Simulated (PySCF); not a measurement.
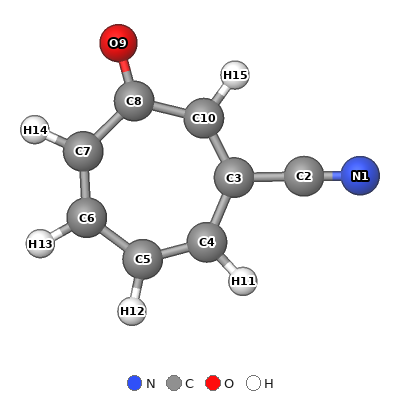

The molecule: C₈H₅NO, SMILES N#Cc1ccccc(=O)c1.

GIAO shifts, PBE0/pcSseg-1 with PySCF 2.14.0, at a GFN2-xTB geometry (no frequency check), against NH₃ for ¹⁵N and TMS for ¹H computed at the same level (¹⁵N: a single molecule, while the usual scales start at liquid NH₃ or nitromethane; multiply bonded nitrogen can come out tens of ppm too deshielded). Gas phase, fully decoupled, line heights follow the number of nuclei, widths are arbitrary (no quadrupolar broadening); values of one conformer, averaged over methyl-type rotors and exact or near symmetry.

Question: Which ¹⁵N signals does it give?

Answer: 1 signal.


| δ (ppm) | nuclei | atoms |
| --- | --- | --- |
| 320.9 | 1 | N1 |

Question: Predict the ¹H spectrum.

Answer: 5 signals.


```
δ (ppm)  nuclei  atoms
   7.60       1    H15
   7.33       1    H14
   7.24       1    H13
   7.16       1    H12
   7.16       1    H11
```

The order of signals that lie close, as those under 0.08 ppm apart, is within the error of the method.

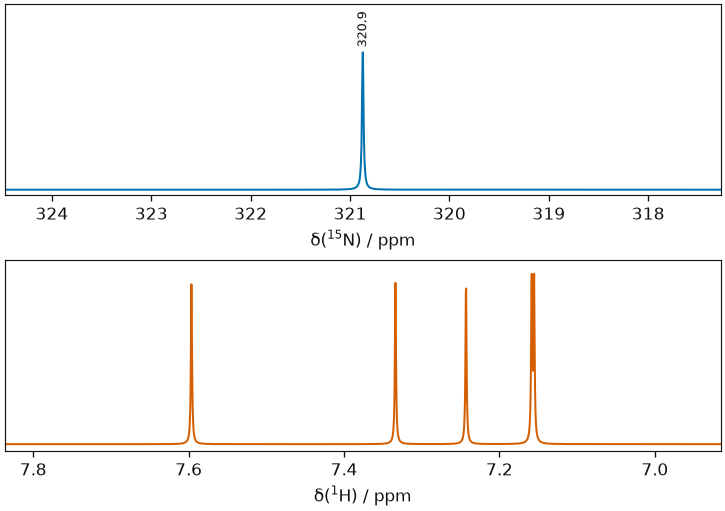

Note: the tight-binding geometry is rougher than a DFT one and adds to the error.

Cost: the PBE0/pcSseg-1 NMR shielding run behind this (15 atoms in its input) took 30 s of wall time on one thread of Arm Neoverse V2, with a peak memory of 0.86 GiB. The host was shared, so the time is rough.
